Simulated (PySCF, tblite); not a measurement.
# BH₁₁O₂Si₄: geometry, infrared bands and NMR shifts

What infrared bands and NMR shifts should BH₁₁O₂Si₄ (`OB(O)[Si@H]([SiH3])[SiH2][SiH3]`) show?

Computed with tblite 0.8.0 and PySCF 2.14.0, with density-fitted response routines of our own, on a single molecule in the gas phase. Atoms count from 0, in the outputs and in this text.

**1. Starting geometry**

18 atoms, charge 0, multiplicity 1; geometry from: force field or distance geometry start.

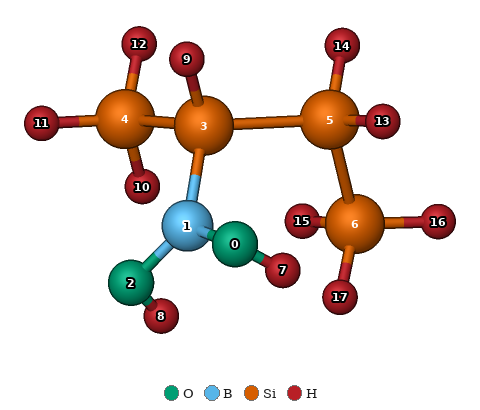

As it starts; oxygen teal, boron blue, silicon orange, hydrogen red, atoms numbered; sticks join atoms by distance.

**2. Optimising the geometry with GFN2-xTB**

The job: settings as JSON, then the geometry in Å.

```
{"job": {"kind": "relax", "xc": "GFN2-xTB", "basis": "xTB"}, "charge": 0, "multiplicity": 1}
O     -1.348700    -2.339800     1.351100
B     -1.544200    -1.204100     0.433800
O     -2.244200    -1.397000    -0.813200
Si    -0.802200     0.534900     0.890700
Si    -1.239700     1.983800    -0.726100
Si     1.403400     0.326000     1.115200
Si     2.243700    -0.478100    -0.791700
H     -0.497600    -2.746700     1.071600
H     -1.545300    -1.649000    -1.465900
H     -1.390100     1.002400     2.165600
H     -0.659900     1.487400    -1.991100
H     -2.697900     2.122400    -0.884200
H     -0.649700     3.288500    -0.385500
H      1.711900    -0.603600     2.214100
H      1.994400     1.652600     1.401000
H      1.941200     0.455600    -1.869600
H      3.699300    -0.641900    -0.654300
H      1.616900    -1.786900    -1.073100
```

Launch:

```console
> OMP_NUM_THREADS=1 python probes_run.py task.json out
```

One launch serves the whole session: the jobs run in the order shown.

Output:

```text
step      E/eV     max force
  0    -594.73664    2.523
  1    -595.05598    1.465
  2    -595.19266    0.762
  3    -595.23752    0.643
  4    -595.39610    1.209
  5    -595.48657    1.233
  6    -595.64145    1.620
  7    -595.75333    1.120
  8    -595.90019    0.856
  9    -595.95906    1.055
 10    -596.05750    1.234
 11    -596.16524    1.096
 12    -596.22727    1.263
 13    -596.30714    0.946
 14    -596.35132    0.654
 15    -596.39491    0.567
 16    -596.43060    0.388
 17    -596.45502    0.354
 18    -596.46742    0.279
 19    -596.47679    0.332
 20    -596.48379    0.164
 21    -596.49099    0.166
 22    -596.49490    0.229
 23    -596.50235    0.220
 24    -596.50848    0.231
 25    -596.51406    0.201
 26    -596.51725    0.143
 27    -596.51945    0.102
 28    -596.52178    0.132
 29    -596.52482    0.138
 30    -596.52855    0.161
 31    -596.53230    0.190
 32    -596.53549    0.174
 33    -596.53820    0.129
 34    -596.54084    0.127
 35    -596.54351    0.137
 36    -596.54590    0.124
 37    -596.54793    0.113
 38    -596.55012    0.159
 39    -596.55301    0.199
 40    -596.55600    0.209
 41    -596.55826    0.120
 42    -596.55975    0.094
 43    -596.56091    0.065
 44    -596.56195    0.071
 45    -596.56289    0.081
 46    -596.56371    0.082
 47    -596.56462    0.094
 48    -596.56571    0.088
 49    -596.56694    0.084
 50    -596.56802    0.085
 51    -596.56892    0.075
 52    -596.56966    0.081
 53    -596.57034    0.067
 54    -596.57107    0.076
 55    -596.57188    0.085
 56    -596.57294    0.095
 57    -596.57434    0.115
 58    -596.57582    0.093
 59    -596.57691    0.079
 60    -596.57776    0.077
 61    -596.57889    0.085
 62    -596.58076    0.129
 63    -596.58348    0.156
 64    -596.58609    0.147
 65    -596.58777    0.091
 66    -596.58880    0.115
 67    -596.58954    0.068
 68    -596.59052    0.070
 69    -596.59226    0.068
 70    -596.59332    0.049
 71    -596.59385    0.036
 72    -596.59412    0.040
 73    -596.59440    0.045
 74    -596.59483    0.053
 75    -596.59544    0.060
 76    -596.59608    0.056
 77    -596.59648    0.037
 78    -596.59663    0.023
 79    -596.59669    0.025
 80    -596.59673    0.021
 81    -596.59681    0.029
 82    -596.59692    0.031
 83    -596.59704    0.023
 84    -596.59713    0.026
 85    -596.59718    0.025
 86    -596.59723    0.024
 87    -596.59730    0.028
 88    -596.59742    0.028
 89    -596.59755    0.028
 90    -596.59764    0.019
 91    -596.59769    0.018
 92    -596.59774    0.024
 93    -596.59785    0.033
 94    -596.59807    0.048
 95    -596.59846    0.057
 96    -596.59890    0.053
 97    -596.59918    0.028
 98    -596.59927    0.020
 99    -596.59932    0.022
100    -596.59940    0.027
101    -596.59954    0.040
102    -596.59972    0.040
103    -596.59987    0.027
104    -596.59994    0.019
105    -596.60000    0.016
106    -596.60006    0.021
107    -596.60015    0.024
108    -596.60025    0.022
109    -596.60034    0.016
110    -596.60038    0.012
111    -596.60039    0.008
```

Along the way: (not every step is listed)

```tsv
step	energy from step 0 (eV)	largest force (eV/Å)
0	0.0000	2.5230
1	-0.3193	1.4653
2	-0.4560	0.7622
3	-0.5009	0.6433
4	-0.6595	1.2092
5	-0.7499	1.2326
6	-0.9048	1.6199
7	-1.0167	1.1200
8	-1.1635	0.8561
17	-1.7184	0.3538
26	-1.7806	0.1426
35	-1.8069	0.1373
44	-1.8253	0.0706
53	-1.8337	0.0672
62	-1.8441	0.1285
71	-1.8572	0.0361
80	-1.8601	0.0207
89	-1.8609	0.0276
98	-1.8626	0.0200
106	-1.8634	0.0214
107	-1.8635	0.0240
108	-1.8636	0.0221
109	-1.8637	0.0165
110	-1.8637	0.0118
111	-1.8637	0.0084
```

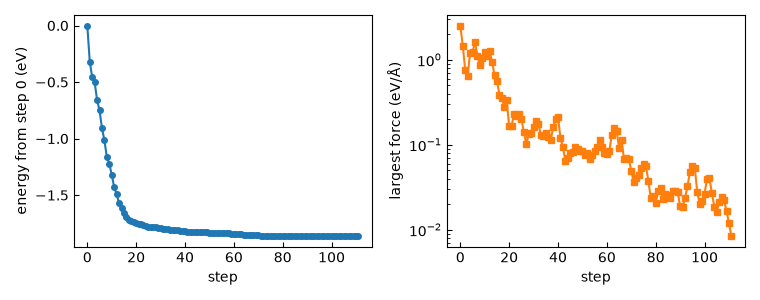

Energy and largest force along the relaxation.

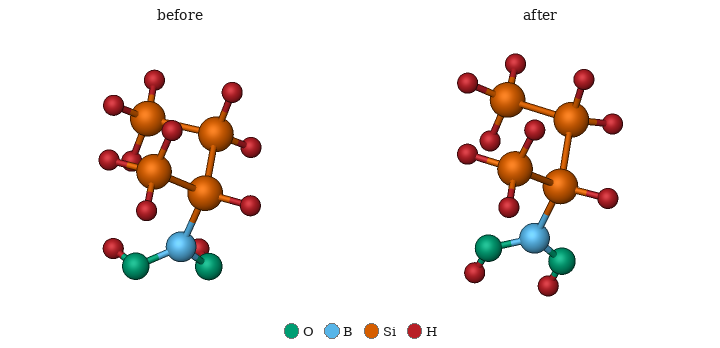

The geometry before (left) and after (right).

Close pairs (by a distance rule), those that changed most:

```tsv
bond	before (Å)	after (Å)	change (Å)
O0–B1	1.473	1.353	-0.120
Si3–Si5	2.227	2.345	+0.118
Si3–Si4	2.215	2.326	+0.111
B1–O2	1.443	1.356	-0.087
Si5–Si6	2.234	2.314	+0.080
O2–H8	0.989	0.961	-0.028
O0–H7	0.984	0.961	-0.023
B1–Si3	1.945	1.962	+0.017
```

The final coordinates are the input of the step that follows.

**3. Harmonic vibrations with GFN2-xTB**

The job: settings as JSON, then the geometry in Å.

```
{"job": {"kind": "ir", "xc": "GFN2-xTB", "basis": "xTB"}, "charge": 0, "multiplicity": 1}
O     -1.444666    -2.300135     1.236756
B     -1.441209    -1.293778     0.331963
O     -1.837024    -1.459645    -0.954491
Si    -0.780220     0.482486     0.840118
Si    -1.482345     2.148818    -0.622755
Si     1.556058     0.472954     1.039742
Si     2.672718    -0.500413    -0.737527
H     -1.754297    -3.165779     0.956442
H     -2.138016    -2.327524    -1.235950
H     -1.281236     0.861988     2.185287
H     -0.994685     1.927075    -1.988009
H     -2.935828     2.310621    -0.746534
H     -0.973611     3.466906    -0.232297
H      2.010424    -0.189104     2.276966
H      2.045734     1.850599     1.218956
H      2.568091     0.285285    -1.970107
H      4.104700    -0.749617    -0.550791
H      2.096653    -1.814419    -1.059428
```

Output:

```text
mode    cm-1     km/mol
  1     -11.8      0.09
  2       6.2      0.92
  3      30.7      0.13
  4      42.2      0.43
  5      47.6      0.86
  6      68.2      0.97
  7      85.0      1.64
  8     128.8      1.72
  9     226.6     12.32
 10     316.9     25.31
 11     323.5     26.39
 12     373.8     16.52
 13     389.5     39.41
 14     415.2     15.09
 15     421.1      9.99
 16     424.5     10.58
 17     445.1      8.45
 18     458.0     22.94
 19     495.5     24.66
 20     548.5      1.48
 21     572.2    463.23
 22     577.7      6.33
 23     591.9    103.40
 24     611.1    138.01
 25     630.0    601.06
 26     647.7    148.84
 27     781.3    485.65
 28     791.9    576.20
 29     823.2    219.36
 30     824.3     23.03
 31     828.8    154.61
 32     837.8    132.96
 33     843.9    180.60
 34     920.3    234.66
 35     961.0     29.75
 36    1211.9    173.78
 37    1225.9    226.47
 38    2045.5    316.07
 39    2131.2    262.74
 40    2146.7    111.55
 41    2186.0    365.61
 42    2206.6    419.19
 43    2217.5    284.13
 44    2227.2    241.49
 45    2229.0    388.79
 46    2234.5    229.51
 47    3527.2     22.48
 48    3535.8     10.86
```

Which atoms move in the most intense modes:

```tsv
cm⁻¹	km/mol	atoms
572	463.2	H9 67 %
630	601.1	H8 34 %, H7 26 %, B1 14 %
781	485.6	H10 21 %, H11 19 %, H12 16 %, H15 11 %
792	576.2	H17 16 %, H15 16 %, H16 16 %, H12 12 %
2046	316.1	H9 96 %
2186	365.6	H17 91 %
2207	419.2	H11 87 %
2229	388.8	H16 48 %, H15 22 %, H10 15 %, H12 11 %
```

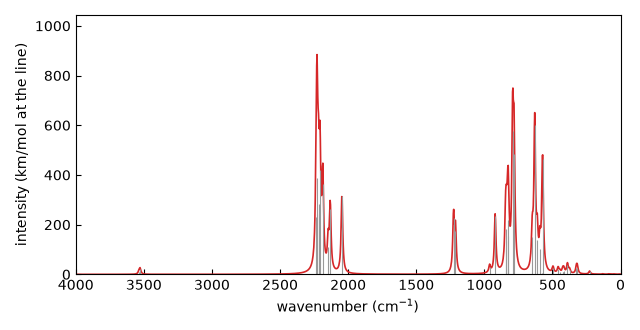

The infrared spectrum from these modes, unscaled. Lines are broadened to a width of 14 cm⁻¹ (Lorentzian).

**4. Shielding tensors: PBE0/pcSseg-1**

Settings changed since step 3:

```diff
@@ -1,2 +1,2 @@
-{"job": {"kind": "ir", "xc": "GFN2-xTB", "basis": "xTB"}, "charge": 0, "multiplicity": 1}
+{"job": {"kind": "nmr", "xc": "PBE0", "basis": "pcSseg-1"}, "charge": 0, "multiplicity": 1}
 O     -1.444666    -2.300135     1.236756
```

Method: GIAO PBE0/pcSseg-1 NMR shielding, non-relativistic, gas phase.

Output:

```text
coarse grid: 16576 points
cycle   1  E = -1339.0458150405  dE =  3.454e-01  |g| = 8.388e-01  |ddm| = 3.726e+00
cycle   2  E = -1338.9409281884  dE =  1.049e-01  |g| = 1.149e+00  |ddm| = 1.470e+00
cycle   3  E = -1339.1715121093  dE = -2.306e-01  |g| = 6.032e-02  |ddm| = 8.984e-01
cycle   4  E = -1339.1721833797  dE = -6.713e-04  |g| = 1.799e-02  |ddm| = 6.240e-02
cycle   5  E = -1339.1722613193  dE = -7.794e-05  |g| = 5.990e-03  |ddm| = 3.037e-02
cycle   6  E = -1339.1722720514  dE = -1.073e-05  |g| = 1.365e-03  |ddm| = 1.032e-02
cycle   7  E = -1339.1722723592  dE = -3.077e-07  |g| = 6.185e-04  |ddm| = 1.369e-03
final grid: 140424 points
cycle   8  E = -1339.2272605443  dE = -2.915e-05  |g| = 6.180e-03  |ddm| = 2.032e-02
cycle   9  E = -1339.2272550211  dE =  5.523e-06  |g| = 8.302e-03  |ddm| = 8.596e-03
cycle  10  E = -1339.2272670958  dE = -1.207e-05  |g| = 4.909e-04  |ddm| = 4.990e-03
cycle  11  E = -1339.2272671285  dE = -3.270e-08  |g| = 2.032e-04  |ddm| = 5.388e-04
cycle  12  E = -1339.2272671364  dE = -7.878e-09  |g| = 6.771e-05  |ddm| = 2.111e-04
cycle  13  E = -1339.2272671371  dE = -7.294e-10  |g| = 1.788e-05  |ddm| = 5.761e-05
converged SCF energy = -1339.2272671371

GIAO shielding tensors (ppm)
atom      isotropic    diamagn.    paramagn.     s11        s22        s33       span
  0 O      189.328     386.198    -196.870     84.949    234.420    248.616    163.668
  1 B       69.478     200.622    -131.144     50.181     64.508     93.744     43.563
  2 O      186.086     388.695    -202.610     84.201    230.084    243.971    159.770
  3 Si     487.330     882.569    -395.238    467.220    489.075    505.695     38.475
  4 Si     463.253     880.110    -416.857    446.323    460.662    482.775     36.452
  5 Si     473.434     881.055    -407.620    453.693    473.566    493.045     39.352
  6 Si     466.242     880.510    -414.268    449.629    465.706    483.392     33.763
  7 H       27.604      30.453      -2.849     21.876     22.938     37.999     16.122
  8 H       27.683      31.109      -3.426     21.952     22.961     38.135     16.183
  9 H       28.209      29.811      -1.602     24.841     25.323     34.462      9.622
 10 H       28.210      29.555      -1.345     24.759     26.684     33.186      8.427
 11 H       28.146      28.727      -0.582     24.454     25.719     34.264      9.809
 12 H       28.335      29.279      -0.944     24.463     26.280     34.263      9.799
 13 H       28.019      29.586      -1.567     24.129     25.633     34.296     10.167
 14 H       28.261      29.787      -1.526     24.427     26.048     34.308      9.881
 15 H       28.255      29.739      -1.484     24.564     26.678     33.522      8.958
 16 H       28.189      28.845      -0.655     24.556     25.262     34.750     10.194
 17 H       28.423      30.313      -1.890     24.379     27.765     33.124      8.746
```

It took 64 s on 1 thread of Arm Neoverse N1, shared host; peak memory 0.85 GiB.

Shifts follow as δ = σ(reference) − σ, with reference shieldings (ppm) from runs at the same level and on the same kind of geometry: 1H TMS 31.72, 29Si TMS 349.2, 17O H2O 336.1, 11B BF3·OEt2 100.1. The references are single molecules in the gas phase, so shifts against H2O, NH3, PH3, H3PO4 or CFCl3 are not on the usual liquid scales and can be off by tens of ppm. Atoms listed in one row are averaged.

```tsv
atoms	environment	σ (ppm)	δ (ppm)
H7, H8	hydrogen on an oxygen bonded to B	27.64	4.07
H13	hydrogen on a silicon bonded to 2 Si	28.02	3.70
H9	hydrogen on a silicon bonded to B, 2 Si	28.21	3.51
H10, H11, H12	hydrogen on a silicon bonded to Si	28.23	3.49
H14	hydrogen on a silicon bonded to 2 Si	28.26	3.46
H15, H16, H17	hydrogen on a silicon bonded to Si	28.29	3.43
O0, O2	oxygen bonded to B, H	187.7	148.4
B1	boron bonded to 2 O, Si	69.5	30.6
Si4	silicon bonded to Si, 3 H	463.3	-114.1
Si6	silicon bonded to Si, 3 H	466.2	-117.1
Si5	silicon bonded to 2 Si, 2 H	473.4	-124.3
Si3	silicon bonded to B, 2 Si, H	487.3	-138.2
```

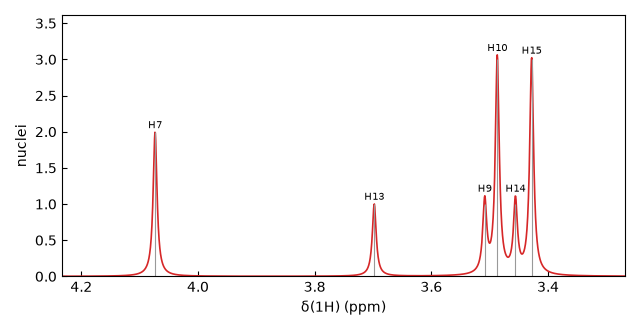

1H lines at the computed shifts, without couplings. Lines are broadened to a width of 0.01 ppm (Lorentzian).

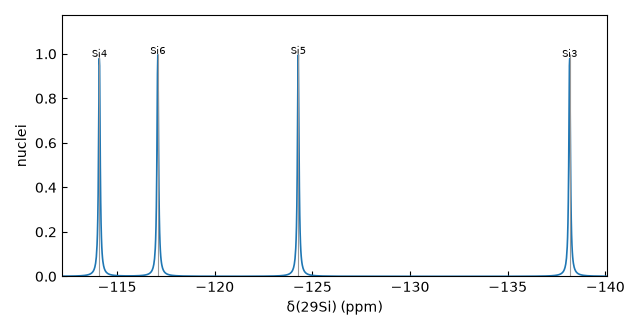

29Si lines at the computed shifts, without couplings. Lines are broadened to a width of 0.10 ppm (Lorentzian).

Charges from the same density, by scheme (e):

```tsv
atoms	Mulliken	IAO	Hirshfeld	ESP fit
O0, O2	-0.41	-0.53	-0.25	-0.69
B1	0.41	0.28	0.16	0.57
Si3	-0.18	0.15	0.11	0.03
Si4	0.27	0.30	0.20	0.20
Si5	0.02	0.16	0.15	0.12
Si6	0.22	0.29	0.21	0.21
```

Hirshfeld charges:

O0 -0.25; B1 0.16; O2 -0.25; Si3 0.11; Si4 0.20; Si5 0.15; Si6 0.21; H7 0.18; H8 0.18; H9 -0.07; H10 -0.08; H11 -0.08; H12 -0.08; H13 -0.07; H14 -0.08; H15 -0.08; H16 -0.07; H17 -0.08

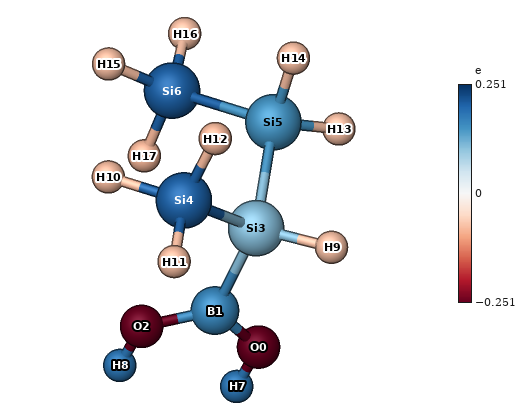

Hirshfeld charges, as colours on the atoms.

Mayer bond orders: O0–B1 1.24, B1–O2 1.22, B1–Si3 0.81, Si3–Si4 0.91, Si3–Si5 0.91, Si5–Si6 0.90.

**5. Results**

| quantity | value |
| --- | --- |
| strongest single infrared mode (GFN2-xTB) | 630 cm⁻¹, 601 km/mol |
| zero-point energy (GFN2-xTB) | 65.2 kcal/mol |
| 1H shifts against TMS (PBE0/pcSseg-1, means over atoms taken as alike) | 4.07, 3.70, 3.51, 3.49, 3.46, 3.43 ppm |
| 17O shifts against H2O (PBE0/pcSseg-1, means over atoms taken as alike) | 148.4 ppm |
| 11B shifts against BF3·OEt2 (PBE0/pcSseg-1) | 30.6 ppm |
| 29Si shifts against TMS (PBE0/pcSseg-1) | -114.1, -117.1, -124.3, -138.2 ppm |

What this shows: Relaxing lowered the energy by 1.864 eV in 111 steps; the close pair that moved most is O0–B1, from 1.473 to 1.353 Å. The lowest mode is slightly imaginary (12i cm⁻¹), a soft motion within the noise of the Hessian, so the minimum is not strictly shown. The strongest single mode, at 630 cm⁻¹, is carried by H8, H7, B1. GFN2-xTB is a fitted tight-binding method: band positions and strengths are rough. Its intensities can rank the bands wrongly. At PBE0/pcSseg-1: The largest span, 162 ppm, is at O0, O2, where the paramagnetic term is -200 ppm.
